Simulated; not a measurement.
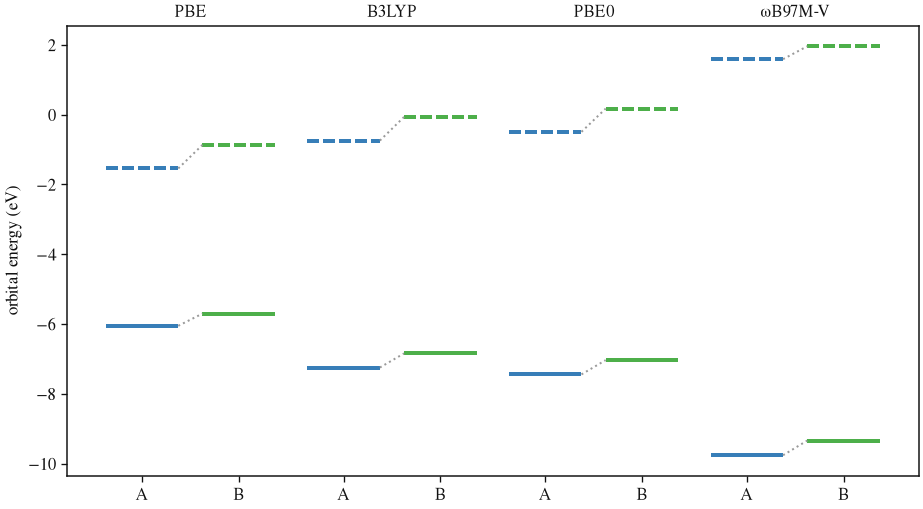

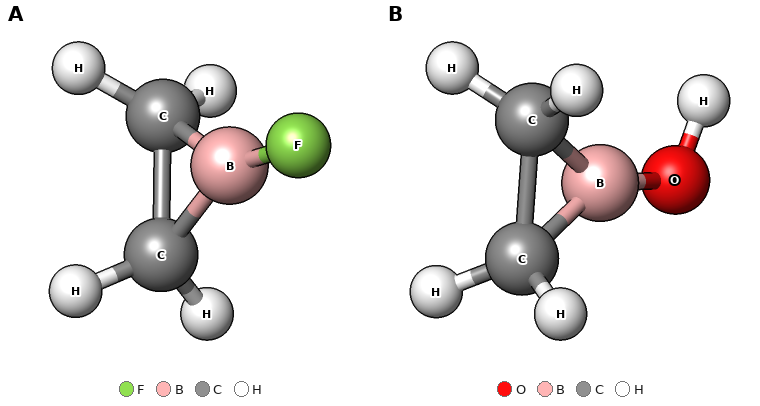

One change: A, C₂H₄BF (SMILES FB1CC1), becomes B, C₂H₅BO (SMILES OB1CC1). F on B is replaced by OH. HOMO (solid) and LUMO (dashed) computed in def2-TZVPP at PBE0-D4/def2-TZVP geometries, both minima by their frequencies, gas phase. Empty levels above zero depend strongly on the basis.

### What does the change do to HOMO and LUMO?

PBE: the HOMO rises by 0.35 eV, the LUMO rises by 0.67 eV, and the separation goes from 4.51 to 4.84 eV. B3LYP: the HOMO rises by 0.40 eV, the LUMO rises by 0.68 eV, and the separation goes from 6.50 to 6.78 eV. PBE0: the HOMO rises by 0.41 eV, the LUMO rises by 0.67 eV, and the separation goes from 6.95 to 7.21 eV. ωB97M-V: the HOMO rises by 0.42 eV, the LUMO rises by 0.37 eV, and the separation goes from 11.35 to 11.30 eV.

### Do the functionals agree on the effect?

They agree on the direction for both levels; the HOMO shift lies between 0.35 and 0.42 eV and the LUMO shift between 0.37 and 0.68 eV, while the separations themselves differ by up to 6.8 eV between functionals.
